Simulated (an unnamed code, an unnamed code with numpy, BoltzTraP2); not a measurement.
# Band extrema and thermoelectric coefficients of MgH2 (invented, CdI2 type), part 3 of 3

How do electrons and holes move in MgH2 (invented, CdI2 type)? Find the band edges, their curvature and the transport coefficients against doping.

unnamed code; DFT LDA, scalar-relativistic, plane waves, PAW.

So far, gap on the ground-state mesh (eV): step 2 (a first look on a coarse mesh) 3.82; step 3 (rough relaxation) 3.66; step 4 (relaxation) 3.57; step 5 (tight relaxation) 3.56. The relaxed cell has a = 2.967, c = 4.186 Å (conventional setting).

### 9. Curvature at the band edges

Central differences along 13 directions give the curvature at each extremum. Two step lengths are used, which the caption names.

input.yaml reads:

```yaml
crystal:
  lattice:
    - [2.9673158605, -2.857e-07, 0.0]
    - [-1.4836576828, 2.5697710591, 0.0]
    - [0.0, 0.0, 4.1856447903]
  atoms:
    - { symbol: Mg, position: [0.0, 0.0, 0.0] }
    - { symbol: H, position: [0.3333333333, 0.6666666667, 0.2233277338] }
    - { symbol: H, position: [0.6666666667, 0.3333333333, 0.7766722662] }
kpoints:
  mp_grid: { grid: [9, 9, 6] }
hamiltonian:
  xc: lda
scf:
  occupations: { method: gaussian, width: 0.01 }
  n_extra_bands: 9
output:
  eigenvalues: true
  eigenstates:
    kpoints:
      - [0.0, 0.445876747, -0.386689822]
      - [0.003778104, 0.443987696, -0.386689822]
      - [0.0, 0.449148681, -0.386689822]
      - [0.0, 0.445876747, -0.381360494]
      - [0.002671523, 0.446854593, -0.386689822]
      - [0.002671523, 0.442227379, -0.386689822]
      - [0.002671523, 0.444540986, -0.382921418]
      - [0.002671523, 0.444540986, -0.390458227]
      [... 151 more points cut here ...]
checkpoint:
  read: start.run
  write: ck
  compress: false
  write_wavefunctions: false
  write_every: 100000
```

Started as:

```
$ dft run input.yaml --threads 2 --pin off --max-ram 5120MiB --backend cpu --events-out ev --progress --plain --runs-dir out
```

Numbers of over 12 decimals in the logs are rounded to 6 here.

The log of the run:

```text
[...]
Crystal: 3 atoms, lattice volume = 31.917 Å³
Basis set: ecut = 420 eV, 613 PW (Γ)
Bands: 15, of which v1, the nominal top of the filled ones, is band 6 counted from 1 (5 counted from 0)
Symmetry: 12 space group operations
[...]
k-points: 62 of 486
[...]
SCF iter   2: F=-1933.250301 eV  HF=-1933.250301 eV  |F-HF|=4.34e-11  |Δ(HF+E_count)|=   1.57e-8  Δρ=3.78e-7  dr2=2.58e-11  ethr=1.00e-12  ⟨swp⟩=5.2  Hψ=3449  notcnv=0
SCF 1 converged in 2 iterations: F = -1933.250301 eV  dr2 = 2.58e-11
[...]
SCF converged after 2 iterations
Free energy (F): -1933.250301 eV
[...]
Internal energy: -1933.250301 eV  (E = F + TS)
E sigma→0 (E₀):  -1933.250301 eV
Fermi energy:    3.287079 eV
[...]
--- Band table (eV; the first three rows and the last of 62) ---
  k-point 0: bands = [... 2 lower, -38.9512, -38.9512, -5.2383, 0.8943, 6.5871, 14.4986, 16.1258, 16.1258, ... 5 higher]
  k-point 1: bands = [... 2 lower, -38.9512, -38.9512, -5.0712, 0.1651, 7.6808, 14.6021, 16.2219, 16.2219, ... 5 higher]
  k-point 2: bands = [... 2 lower, -38.9512, -38.9512, -4.6435, -1.0669, 9.9673, 14.4298, 16.1982, 16.4349, ... 5 higher]
  k-point 61: bands = [... 2 lower, -38.9931, -38.9931, 0.3406, 0.3406, 6.9057, 6.9057, 7.3386, 8.0407, ... 5 higher]
```

Run time: 1.6 s. Hardware: 2 threads of Arm Neoverse V2, shared host; peak memory 0.26 GiB; 2.9 s of CPU time.

This step gave:

```yaml
gap: 3.493 eV
least_direct_gap_at_the_extrema: 4.525 eV
```

Principal masses from central differences at 0.008 and 0.03 1/Å; none where several bands meet, where no mass tensor could be fitted or where the gap at the point is too small for a parabola. Band extrema:

```
      band           point      k1      k2       k3  valleys in the zone  degeneracy  E - E_VBM (eV)  direct gap there (eV)  m1 (m_e)  m2 (m_e)  m3 (m_e)  DOS mass of one valley (m_e)  conductivity mass (m_e)  non-parabolicity (1/eV)
conduction  (0,0.45,-0.39)       0  0.4459  -0.3867                    6           1           3.493                  4.525     0.272      0.74      1.07                         0.599                    0.503                        -
conduction               K  0.3333  0.3333        0                    2           1           4.093                  5.599     0.402     0.402      1.04                         0.552                    0.506                        -
   valence        Γ-K 0.55   0.184  0.1853        0                    6           1               0                  6.525      0.59      0.87      3.44                          1.21                    0.957                        -
```

Cartesian directions of the cell. Directional masses, by row:

```
      band           point  branch from the edge  offset from the edge (eV)  m along 100 (m_e)  m along 010 (m_e)  m along 001 (m_e)  m along 110 (m_e)  m along 101 (m_e)  m along 011 (m_e)  m along 111 (m_e)
conduction  (0,0.45,-0.39)                     1                          0               1.06              0.283              0.671              0.447              0.823              0.326              0.424
conduction               K                     1                          0              0.402              0.402               1.04              0.402               0.58               0.58              0.506
   valence        Γ-K 0.55                     1                          0               1.99               1.06              0.591              0.918              0.958              0.742              0.784
```

The refined gap is 3.493 eV, 65 meV under the value on the ground-state mesh, which misses an extremum.

### 10. Boltzmann transport at constant relaxation time

The bands are interpolated by star functions and summed on a fine mesh. With rigid bands and one relaxation time τ, the Seebeck coefficient is free of τ and the conductivities scale with it.

This step: DFT LDA, scalar-relativistic, plane waves, PAW (unnamed code with numpy post-processing).

This step gave:

```
hole density-of-states mass at 300 K     : 4.47 m_e, all valleys
electron density-of-states mass at 300 K : 1.99 m_e, all valleys; rough where light
gap used                                 : 3.493 eV
```

Rigid bands, constant relaxation time; rows that the mesh does not resolve are left out; y agrees with x. Transport, by row, the first 40 of 48 rows:

| T (K) | doping (cm^-3, + holes) | mu - E_VBM (eV) | S x (uV/K) | S z (uV/K) | sigma/tau x (1/(Ω m s)) | sigma/tau z (1/(Ω m s)) | kappa_e/tau x (W/(m K s)) | kappa_e/tau z (W/(m K s)) | S² sigma/tau x (W/(m K² s)) | S² sigma/tau z (W/(m K² s)) | R_H, B along z (cm³/C) | Lorenz number (1e-8 V²/K²) | conductivity mass (m_e) | minority/majority carriers | mean S with tau ~ 1/DOS (uV/K) |
| --- | --- | --- | --- | --- | --- | --- | --- | --- | --- | --- | --- | --- | --- | --- | --- |
| 300 | -1.00e21 | 3.661 | -57.9 | -55.7 | 5.17e19 | 3.34e19 | 3.49e14 | 2.25e14 | 1.73e11 | 1.03e11 | -0.00462 | 2.25 | 0.618 | 7.50e-63 | -30.5 |
| 300 | -3.00e20 | 3.566 | -117.2 | -113.9 | 1.74e19 | 1.16e19 | 1.07e14 | 7.09e13 | 2.39e11 | 1.51e11 | -0.0145 | 2.05 | 0.546 | 1.00e-60 | -77.6 |
| 300 | -1.00e20 | 3.514 | -193.3 | -189.6 | 5.98e18 | 4.07e18 | 3.44e13 | 2.30e13 | 2.23e11 | 1.46e11 | -0.0426 | 1.91 | 0.527 | 2.20e-59 | -148 |
| 300 | -3.00e19 | 3.474 | -289.3 | -285.6 | 1.81e18 | 1.24e18 | 1.01e13 | 6.76e12 | 1.52e11 | 1.01e11 | -0.141 | 1.84 | 0.521 | 3.40e-58 | -240.7 |
| 300 | -1.00e19 | 3.443 | -381.6 | -377.9 | 6.06e17 | 4.17e17 | 3.34e12 | 2.24e12 | 8.83e10 | 5.96e10 | -0.422 | 1.82 | 0.519 | 3.40e-57 | -331.8 |
| 300 | -3.00e18 | 3.411 | -484.5 | -480.8 | 1.82e17 | 1.25e17 | 9.98e11 | 6.70e11 | 4.27e10 | 2.90e10 | -1.41 | 1.82 | 0.518 | 3.90e-56 | -434.3 |
| 300 | -1.00e18 | 3.383 | -579 | -575.2 | 6.07e16 | 4.18e16 | 3.32e11 | 2.23e11 | 2.04e10 | 1.38e10 | -4.21 | 1.81 | 0.518 | 3.50e-55 | -528.5 |
| 300 | -1.00e17 | 3.323 | -777.3 | -773.5 | 6.07e15 | 4.18e15 | 3.32e10 | 2.23e10 | 3.67e9 | 2.50e9 | -42.1 | 1.81 | 0.518 | 3.50e-53 | -726.8 |
| 300 | 1.00e17 | 0.2009 | 891.7 | 893.4 | 1.92e15 | 4.79e15 | 1.03e10 | 2.57e10 | 1.53e9 | 3.83e9 | 24.3 | 1.78 | 0.979 | 3.50e-53 | 846.5 |
| 300 | 1.00e18 | 0.1413 | 693.3 | 695 | 1.92e16 | 4.79e16 | 1.03e11 | 2.57e11 | 9.24e9 | 2.32e10 | 2.43 | 1.78 | 0.979 | 3.50e-55 | 648.2 |
| 300 | 3.00e18 | 0.1129 | 598.7 | 600.4 | 5.76e16 | 1.44e17 | 3.08e11 | 7.70e11 | 2.07e10 | 5.18e10 | 0.809 | 1.78 | 0.979 | 3.90e-56 | 553.7 |
| 300 | 1.00e19 | 0.0815 | 495.2 | 496.9 | 1.92e17 | 4.79e17 | 1.03e12 | 2.57e12 | 4.71e10 | 1.18e11 | 0.242 | 1.79 | 0.979 | 3.50e-57 | 450.4 |
| 300 | 3.00e19 | 0.0524 | 401.1 | 402.8 | 5.76e17 | 1.44e18 | 3.09e12 | 7.71e12 | 9.27e10 | 2.33e11 | 0.08 | 1.79 | 0.979 | 3.80e-58 | 357.1 |
| 300 | 1.00e20 | 0.0188 | 299.5 | 301.2 | 1.92e18 | 4.79e18 | 1.03e13 | 2.58e13 | 1.72e11 | 4.35e11 | 0.0233 | 1.8 | 0.98 | 3.10e-59 | 258.2 |
| 300 | 3.00e20 | -0.0163 | 210.4 | 211.9 | 5.73e18 | 1.44e19 | 3.14e13 | 7.82e13 | 2.54e11 | 6.45e11 | 0.00713 | 1.82 | 0.982 | 2.70e-60 | 176.6 |
| 300 | 1.00e21 | -0.0698 | 120.7 | 121 | 1.89e19 | 4.77e19 | 1.09e14 | 2.72e14 | 2.75e11 | 6.99e11 | 0.00168 | 1.91 | 0.989 | 1.00e-61 | 105.4 |
| 600 | -1.00e21 | 3.647 | -108.1 | -104.8 | 4.95e19 | 3.18e19 | 6.03e14 | 3.83e14 | 5.79e11 | 3.49e11 | -0.00471 | 2.02 | 0.646 | 1.60e-31 | -72.9 |
| 600 | -3.00e20 | 3.535 | -189.7 | -185.6 | 1.62e19 | 1.06e19 | 1.80e14 | 1.16e14 | 5.82e11 | 3.66e11 | -0.0151 | 1.85 | 0.59 | 4.60e-30 | -142.2 |
| 600 | -1.00e20 | 3.463 | -276.8 | -272.4 | 5.54e18 | 3.67e18 | 5.93e13 | 3.85e13 | 4.24e11 | 2.72e11 | -0.0445 | 1.78 | 0.573 | 5.60e-29 | -225.8 |
| 600 | -3.00e19 | 3.395 | -377.7 | -373.3 | 1.68e18 | 1.12e18 | 1.77e13 | 1.15e13 | 2.39e11 | 1.55e11 | -0.148 | 1.75 | 0.567 | 7.00e-28 | -325.4 |
| 600 | -1.00e19 | 3.337 | -471.5 | -467.1 | 5.60e17 | 3.73e17 | 5.89e12 | 3.83e12 | 1.25e11 | 8.14e10 | -0.442 | 1.74 | 0.566 | 6.50e-27 | -418.9 |
| 600 | -3.00e18 | 3.274 | -575 | -570.5 | 1.68e17 | 1.12e17 | 1.77e12 | 1.15e12 | 5.56e10 | 3.65e10 | -1.47 | 1.74 | 0.565 | 7.30e-26 | -522.2 |
| 600 | -1.00e18 | 3.217 | -669.6 | -665.1 | 5.61e16 | 3.74e16 | 5.89e11 | 3.82e11 | 2.52e10 | 1.65e10 | -4.42 | 1.74 | 0.565 | 6.60e-25 | -616.7 |
| 600 | -1.00e17 | 3.098 | -868 | -863.5 | 5.61e15 | 3.74e15 | 5.89e10 | 3.82e10 | 4.23e9 | 2.79e9 | -44.2 | 1.74 | 0.565 | 6.60e-23 | -815.1 |
| 600 | 1.00e17 | 0.4567 | 969.5 | 968.8 | 1.88e15 | 4.71e15 | 1.82e10 | 4.42e10 | 1.77e9 | 4.42e9 | 18.2 | 1.58 | 0.998 | 6.60e-23 | 943.2 |
| 600 | 1.00e18 | 0.3376 | 771.1 | 770.3 | 1.88e16 | 4.71e16 | 1.82e11 | 4.42e11 | 1.12e10 | 2.80e10 | 1.82 | 1.58 | 0.998 | 6.60e-25 | 744.8 |
| 600 | 3.00e18 | 0.2808 | 676.4 | 675.7 | 5.64e16 | 1.41e17 | 5.46e11 | 1.33e12 | 2.58e10 | 6.46e10 | 0.607 | 1.58 | 0.998 | 7.30e-26 | 650.1 |
| 600 | 1.00e19 | 0.2184 | 572.7 | 572 | 1.88e17 | 4.71e17 | 1.82e12 | 4.42e12 | 6.16e10 | 1.54e11 | 0.182 | 1.59 | 0.998 | 6.50e-27 | 546.5 |
| 600 | 3.00e19 | 0.161 | 478.2 | 477.4 | 5.64e17 | 1.41e18 | 5.47e12 | 1.33e13 | 1.29e11 | 3.22e11 | 0.0604 | 1.59 | 0.998 | 7.20e-28 | 452.3 |
| 600 | 1.00e20 | 0.097 | 374.9 | 374 | 1.88e18 | 4.71e18 | 1.83e13 | 4.44e13 | 2.64e11 | 6.59e11 | 0.0179 | 1.6 | 0.999 | 6.30e-29 | 349.9 |
| 600 | 3.00e20 | 0.0349 | 281.5 | 280.4 | 5.62e18 | 1.41e19 | 5.56e13 | 1.35e14 | 4.45e11 | 1.11e12 | 0.00578 | 1.62 | 1 | 6.30e-30 | 258.9 |
| 600 | 1.00e21 | -0.0459 | 181.7 | 179.9 | 1.86e19 | 4.67e19 | 1.93e14 | 4.69e14 | 6.14e11 | 1.51e12 | 0.0016 | 1.7 | 1.01 | 3.90e-31 | 164.9 |
| 900 | -1.00e21 | 3.624 | -147.4 | -143.2 | 4.76e19 | 3.02e19 | 8.25e14 | 5.12e14 | 1.03e12 | 6.20e11 | -0.00478 | 1.92 | 0.674 | 6.20e-21 | -108.7 |
| 900 | -3.00e20 | 3.49 | -237.6 | -233 | 1.52e19 | 9.80e18 | 2.45e14 | 1.54e14 | 8.57e11 | 5.32e11 | -0.0155 | 1.78 | 0.632 | 1.20e-19 | -190.2 |
| 900 | -1.00e20 | 3.392 | -328 | -323.2 | 5.16e18 | 3.35e18 | 8.11e13 | 5.11e13 | 5.55e11 | 3.50e11 | -0.0462 | 1.73 | 0.619 | 1.20e-18 | -277.9 |
| 900 | -3.00e19 | 3.294 | -430.2 | -425.4 | 1.56e18 | 1.02e18 | 2.43e13 | 1.53e13 | 2.88e11 | 1.84e11 | -0.153 | 1.72 | 0.614 | 1.50e-17 | -379.2 |
| 900 | -1.00e19 | 3.208 | -524.4 | -519.6 | 5.20e17 | 3.39e17 | 8.08e12 | 5.11e12 | 1.43e11 | 9.16e10 | -0.46 | 1.71 | 0.613 | 1.30e-16 | -473.1 |
| 900 | -3.00e18 | 3.114 | -628 | -623.2 | 1.56e17 | 1.02e17 | 2.42e12 | 1.53e12 | 6.16e10 | 3.95e10 | -1.53 | 1.71 | 0.612 | 1.50e-15 | -576.6 |
| 900 | -1.00e18 | 3.028 | -722.6 | -717.8 | 5.21e16 | 3.40e16 | 8.08e11 | 5.10e11 | 2.72e10 | 1.75e10 | -4.59 | 1.71 | 0.612 | 1.30e-14 | -671.2 |
| 900 | -1.00e17 | 2.85 | -921 | -916.2 | 5.21e15 | 3.40e15 | 8.08e10 | 5.10e10 | 4.42e9 | 2.85e9 | -45.9 | 1.71 | 0.612 | 1.30e-12 | -869.6 |

Mean of the diagonal. Table of Seebeck coefficient by p-type doping:

| p-type doping (cm^-3) | 300 K (μV/K) | 600 K (μV/K) | 900 K (μV/K) |
| --- | --- | --- | --- |
| 1.0e17 | 892 | 969 | 1010 |
| 1.0e18 | 694 | 771 | 811 |
| 3.0e18 | 599 | 676 | 717 |
| 1.0e19 | 496 | 572 | 613 |
| 3.0e19 | 402 | 478 | 518 |
| 1.0e20 | 300 | 375 | 415 |
| 3.0e20 | 211 | 281 | 321 |
| 1.0e21 | 121 | 181 | 219 |

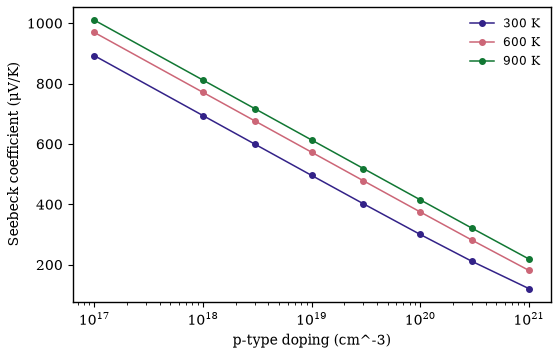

Seebeck coefficient against p-type doping.

Density of states against energy, zero at the valence-band maximum; read off at these points:

```csv
energy (eV),density of states (states/eV/cell)
-1.500,0.468
-1.250,0.620
-1.000,2.52
-0.750,1.30
-0.500,0.993
-0.250,0.79
0.000,0.126
0.250,0
0.500,0
0.750,0
1.000,0
1.250,0
1.500,0
1.750,0
2.000,0
2.250,0
2.500,0
2.750,0
3.000,0
3.250,0
3.500,0.042
3.750,0.387
4.000,0.495
4.250,0.729
4.500,1.24
4.700,1.35
4.750,1.23
```

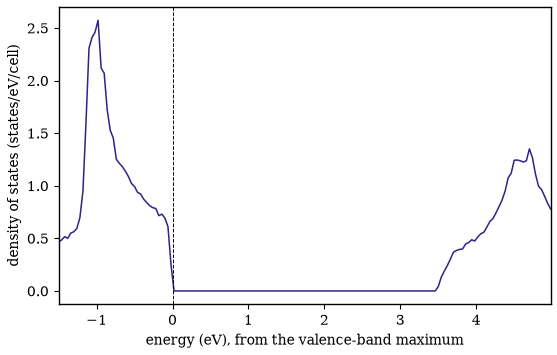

Density of states, plotted against energy.

Settings: bands on 18×18×10 points, 1870 star functions (5 a point), sums on 96×96×55; no shift of the gap.

The thermal density-of-states mass of electrons, 2.0 mₑ, agrees with 2.0 mₑ from the curvature and the valley count.

### 11. BoltzTraP2

BoltzTraP2 reads the same dense bands, as an independent check.

This step: DFT LDA, scalar-relativistic, plane waves, PAW; rigid bands, constant relaxation time (BoltzTraP2 26.3.1).

Started as:

```
$ btp2 -vv -n 2 interpolate -m 5 -e -0.13 -E 0.13 boltztrap.boltztrap
$ btp2 -vv -n 2 integrate interpolation.bt2 250:800:250
```

The log of the run:

```text
[... loader messages cut ...]
INFO    │ successfully loaded a VASP calculation
INFO    │ Fermi energy: 0.120403
INFO    │ Number of independent second-order linear response tensors: 2
INFO    │ Nvalence (before BANDANA) = 12.0
INFO    │ BANDANA output
INFO    │ 4 -0.192503 0.012516 True
INFO    │ 5 -0.062118 0.055884 True
INFO    │ 6 0.184922 0.433126 True
INFO    │ 7 0.213609 0.537559 True
INFO    │ Nvalence (after BANDANA chops off low and high lying bands) = 4.0
INFO    │ there are 330 irreducible k points in the input
INFO    │ 1650 irreducible k points have been requested
INFO    │ 12 unique rotations
INFO    │ 19800 total k points in the sphere
INFO    │ 1766 irreducible k points have been generated
INFO    │ the interpolation took 0.286 s
INFO    │ about to save the results to <dir>
INFO    │ saving the results took 0.0438 s
INFO    │ successfully loaded a BT2 calculation
INFO    │ Fermi energy: 0.120403
INFO    │ sucessfully loaded interpolation.bt2
INFO    │ rebuilding the bands took 0.184 s
INFO    │ computing the DOS took 0.084 s
INFO    │ smoothing the DOS took 0.000845 s
INFO    │ Temperatures: [250. 500. 750.]
INFO    │ Fermi level from DFT: 0.120403
INFO    │ Refined Fermi level: 0.120692
INFO    │ Intrinsic chemical potential for each T: [0.12069201 0.12069201 0.12069201]
INFO    │ Chemical potentials: [-0.17054136 -0.17014566 -0.16974997 ...  0.51480674  0.51520243
INFO    │   0.51559813]
INFO    │ computing the FD moments took 0.749 s
INFO    │ trace output file: interpolation.trace
INFO    │ conductivity/seebeck output file: interpolation.condtens
INFO    │ Hall coefficient output file: interpolation.halltens
INFO    │ JSON output file: interpolation.btj
```

It took 5.3 s on 2 threads; peak memory 0.37 GiB.

Resolved: 1.6 or more steps of the interpolation mesh to the thermal or Fermi wavevector, and some 400 points in the thermal shell; interpolated between the rows of .condtens and .halltens to the stated doping; y agrees with x. Transport, by row:

| T (K) | doping (cm^-3, + holes) | mu - E_VBM (eV) | S x (uV/K) | S z (uV/K) | sigma/tau x (1/(Ω m s)) | sigma/tau z (1/(Ω m s)) | kappa_e/tau x (W/(m K s)) | kappa_e/tau z (W/(m K s)) | R_H xyz, B along z (cm³/C) | resolved by the mesh |
| --- | --- | --- | --- | --- | --- | --- | --- | --- | --- | --- |
| 250 | -1.00e21 | 3.663 | -41.9 | -38.8 | 5.22e19 | 3.45e19 | 2.97e14 | 1.88e14 | -0.00458 | no |
| 250 | -3.00e20 | 3.568 | -97.8 | -94.2 | 1.75e19 | 1.17e19 | 9.18e13 | 6.23e13 | -0.0144 | no |
| 250 | -1.00e20 | 3.519 | -172.2 | -168 | 5.96e18 | 4.13e18 | 2.90e13 | 1.97e13 | -0.0432 | no |
| 250 | -3.00e19 | 3.483 | -266.6 | -261.1 | 1.80e18 | 1.27e18 | 8.40e12 | 5.85e12 | -0.145 | no |
| 250 | -1.00e19 | 3.457 | -358.2 | -351.4 | 6.03e17 | 4.28e17 | 2.77e12 | 1.95e12 | -0.435 | no |
| 250 | -1.00e18 | 3.406 | -555.1 | -547.6 | 6.04e16 | 4.31e16 | 2.75e11 | 1.95e11 | -4.35 | no |
| 250 | 1.00e18 | 0.1113 | 669.7 | 673.8 | 1.99e16 | 4.91e16 | 9.11e10 | 2.05e11 | 2.64 | no |
| 250 | 1.00e19 | 0.0614 | 471.9 | 475.2 | 1.99e17 | 4.92e17 | 9.13e11 | 2.07e12 | 0.263 | no |
| 250 | 3.00e19 | 0.037 | 378.5 | 380.3 | 5.95e17 | 1.48e18 | 2.73e12 | 6.33e12 | 0.0868 | no |
| 250 | 1.00e20 | 0.0084 | 278.9 | 276.4 | 1.97e18 | 4.96e18 | 9.04e12 | 2.22e13 | 0.0252 | no |
| 250 | 3.00e20 | -0.0224 | 192.3 | 187.7 | 5.87e18 | 1.46e19 | 2.69e13 | 7.17e13 | 0.00756 | no |
| 250 | 1.00e21 | -0.0716 | 104.3 | 110.2 | 1.92e19 | 4.76e19 | 9.39e13 | 2.28e14 | 0.00166 | no |
| 500 | -1.00e21 | 3.653 | -93.3 | -88.8 | 5.01e19 | 3.23e19 | 5.25e14 | 3.35e14 | -0.00471 | no |
| 500 | -3.00e20 | 3.547 | -168.9 | -164.8 | 1.64e19 | 1.09e19 | 1.58e14 | 1.03e14 | -0.015 | no |
| 500 | -1.00e20 | 3.482 | -253.6 | -248.9 | 5.64e18 | 3.79e18 | 5.16e13 | 3.40e13 | -0.0444 | no |
| 500 | -3.00e19 | 3.424 | -353.7 | -348.6 | 1.71e18 | 1.16e18 | 1.53e13 | 1.01e13 | -0.148 | no |
| 500 | -1.00e19 | 3.374 | -447.3 | -442 | 5.70e17 | 3.87e17 | 5.09e12 | 3.37e12 | -0.442 | no |
| 500 | -1.00e18 | 3.274 | -645.2 | -639.8 | 5.71e16 | 3.88e16 | 5.07e11 | 3.36e11 | -4.42 | no |
| 500 | 1.00e18 | 0.2701 | 750.5 | 751 | 1.92e16 | 4.77e16 | 1.54e11 | 3.81e11 | 1.94 | yes |
| 500 | 1.00e19 | 0.1706 | 552.2 | 552.7 | 1.91e17 | 4.77e17 | 1.55e12 | 3.83e12 | 0.194 | yes |
| 500 | 3.00e19 | 0.1227 | 457.8 | 458.2 | 5.74e17 | 1.43e18 | 4.66e12 | 1.15e13 | 0.0643 | yes |
| 500 | 1.00e20 | 0.0689 | 354.7 | 355.1 | 1.91e18 | 4.76e18 | 1.56e13 | 3.86e13 | 0.019 | yes |
| 500 | 3.00e20 | 0.0162 | 261.8 | 262.3 | 5.71e18 | 1.42e19 | 4.74e13 | 1.17e14 | 0.00604 | yes |
| 500 | 1.00e21 | -0.0551 | 163.4 | 164 | 1.88e19 | 4.69e19 | 1.66e14 | 4.06e14 | 0.00161 | no |
| 750 | -1.00e21 | 3.637 | -129.3 | -124.8 | 4.84e19 | 3.10e19 | 7.15e14 | 4.51e14 | -0.00477 | no |
| 750 | -3.00e20 | 3.514 | -215.8 | -210.8 | 1.56e19 | 1.02e19 | 2.13e14 | 1.36e14 | -0.0154 | yes |
| 750 | -1.00e20 | 3.429 | -304.7 | -299.5 | 5.30e18 | 3.50e18 | 7.05e13 | 4.52e13 | -0.0458 | yes |
| 750 | -3.00e19 | 3.346 | -406.4 | -401 | 1.60e18 | 1.06e18 | 2.11e13 | 1.35e13 | -0.152 | yes |
| 750 | -1.00e19 | 3.274 | -500.4 | -495 | 5.36e17 | 3.55e17 | 7.01e12 | 4.51e12 | -0.456 | yes |
| 750 | -1.00e18 | 3.124 | -698.5 | -693.1 | 5.36e16 | 3.55e16 | 6.98e11 | 4.49e11 | -4.56 | yes |
| 750 | 1.00e18 | 0.443 | 792.8 | 791.6 | 1.87e16 | 4.66e16 | 2.21e11 | 5.28e11 | 1.73 | yes |
| 750 | 1.00e19 | 0.294 | 594.6 | 593.3 | 1.87e17 | 4.66e17 | 2.23e12 | 5.31e12 | 0.173 | yes |
| 750 | 3.00e19 | 0.2225 | 500 | 498.7 | 5.61e17 | 1.40e18 | 6.71e12 | 1.60e13 | 0.0575 | yes |
| 750 | 1.00e20 | 0.143 | 396.5 | 395.2 | 1.87e18 | 4.65e18 | 2.25e13 | 5.34e13 | 0.0171 | yes |
| 750 | 3.00e20 | 0.0671 | 302.7 | 301.2 | 5.59e18 | 1.39e19 | 6.82e13 | 1.62e14 | 0.0056 | yes |
| 750 | 1.00e21 | -0.0283 | 201.9 | 199.8 | 1.85e19 | 4.60e19 | 2.37e14 | 5.59e14 | 0.0016 | yes |

### 12. Results

- gap: 3.493 eV, indirect
- valence-band maximum: Γ–K at 0.55
- conduction-band minimum: k = (0, 0.45, -0.39)
- electron masses (mₑ): 0.272, 0.74, 1.07
- electron valleys: 6
- hole masses (mₑ): 0.59, 0.87, 3.44
- hole valleys: 6
- Seebeck coefficient at 300 K, n-type 1e19 cm⁻³ (x, y, z): -382, -382, -378 µV/K
- Seebeck coefficient at 300 K, p-type 1e19 cm⁻³ (x, y, z): 495, 495, 497 µV/K

What this shows: MgH2 (invented, CdI2 type) has an indirect gap of 3.49 eV at this level, from Γ–K at 0.55 to k = (0, 0.45, -0.39), with conductivity masses of 0.50 mₑ (from the curvature) for electrons and 0.96 mₑ for holes. The conduction valley is strongly anisotropic: its heaviest mass is 3.9 times its lightest. At 1e20 cm⁻³ and 300 K the power factor over τ is larger for holes, by a factor of 1.3; equal relaxation times are assumed, which favours heavy bands. Between 1e17 and 1e18 cm⁻³ the Seebeck coefficient of holes falls by 198 µV/K, the (k/e) ln 10 = 198 µV/K a decade of a non-degenerate gas. Semilocal functionals usually give gaps that are too small, and light masses that are too light along with them. The structure was built on a prototype and is not known to exist; its stability against other structures was not tested.

[Launcher and loader lines and one remark on files are left out of these logs.]

[Logs are printed without paths, hosts, clocks, repeated set-up lines and the standing remarks that a program may print on its own settings, such as how far it seeks lower states.]

[Hosts, paths, dates, database ids (printed as entryN), source tags and the programs' standing remarks are cut or masked in the printed files.]
